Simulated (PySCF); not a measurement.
**C$_{3}$H$_{10}$NO$_{2}$Si (doublet): density, localisation and related maps**

Input

```
{"job": {"kind": "epr", "basis": "pcH-1"}, "charge": 0, "multiplicity": 2}
C     -1.801609     1.297199     0.399845
C     -0.781714     0.160824     0.465181
C     -1.214753    -1.032080    -0.377024
O      0.448271     0.659862     0.019105
Si     1.891252    -0.085026     0.097930
N      1.808041    -1.758090    -0.095532
O      2.866747     0.779780    -0.874082
H     -2.767547     0.951196     0.756030
H     -1.472855     2.130392     1.015365
H     -1.900605     1.640506    -0.626848
H     -0.670178    -0.162545     1.510088
H     -1.381122    -0.721745    -1.405866
H     -0.414278    -1.772554    -0.364089
H     -2.125796    -1.470016     0.020311
H      2.405221     0.048268     1.480891
H      2.523601    -2.293289    -0.559726
H      2.580326     1.639347    -1.172565
```

Command:

```sh
OMP_NUM_THREADS=1 python probes_run.py task.json out
```

Geometry: GFN2-xTB.

These are results of PySCF, UKS B3LYP, pcH-1 on C H N O Si, non-relativistic, mean-field spin-orbit, GIAO, not measurements.

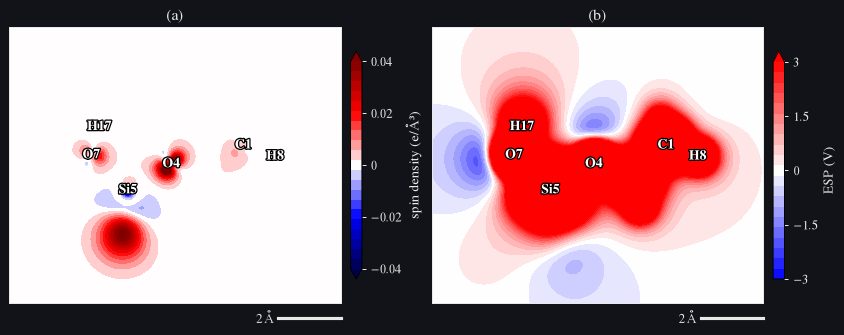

Figure 1. (a) spin density (α minus β); (b) electrostatic potential on the plane of atoms O4, Si5 and O7.

Question: Read the bonding off the picture.

Answer: Atoms in the plane: C, O, Si and H. The unpaired spin (1 electron) lies mostly on N6 (about 0.8) and Si5 (about 0.1), in electrons by Hirshfeld's partition. In this plane, outside the dense part of the molecule, the potential is most negative (−1.9 V) near O7.

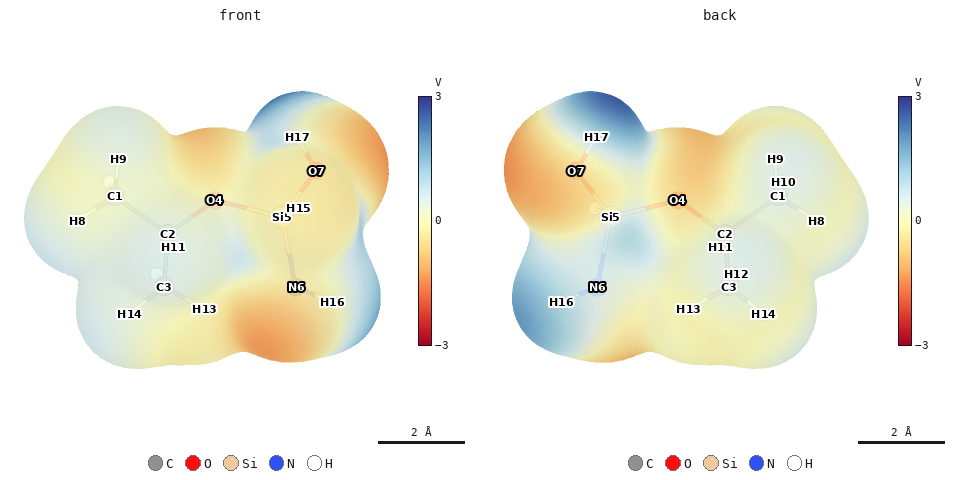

Figure 2. The electrostatic potential painted on the density surface at 0.002 e/bohr³, seen from the front and from behind; red is negative and blue positive.

Question: Describe the electrostatic potential map.

Answer: The most negative region (about −1.4 V, or −32 kcal/mol for a unit charge) lies over N6 and O7, the most positive (about +2.5 V, or +58 kcal/mol for a unit charge) over H17.

Cost: the PySCF run behind this (17 atoms in its input) took 86 s of wall time on one thread of Arm Neoverse V2, with a peak memory of 0.96 GiB. The host was shared with other jobs.
